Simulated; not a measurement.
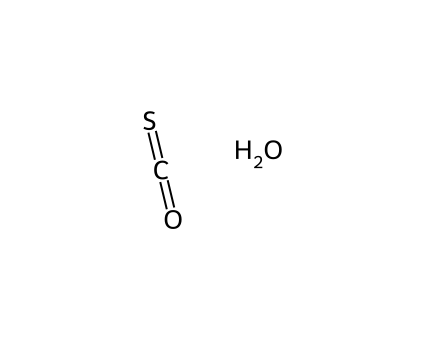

(Drawn from a calculation with the program.)

Transcribe the drawing into SMILES.

Answer. O.O=C=S

What is the molecular formula?

Answer. CH2O2S.

An optimisation with PBE0-D4/def2-TZVP gave a structure of which point group?

Answer. C1.

Time and hardware: the PBE0-D4/def2-TZVP relaxation behind this (6 atoms in its input) took 38 s on 4 threads of Arm Neoverse V2. The host was shared, so the time is rough. The program was a development build.
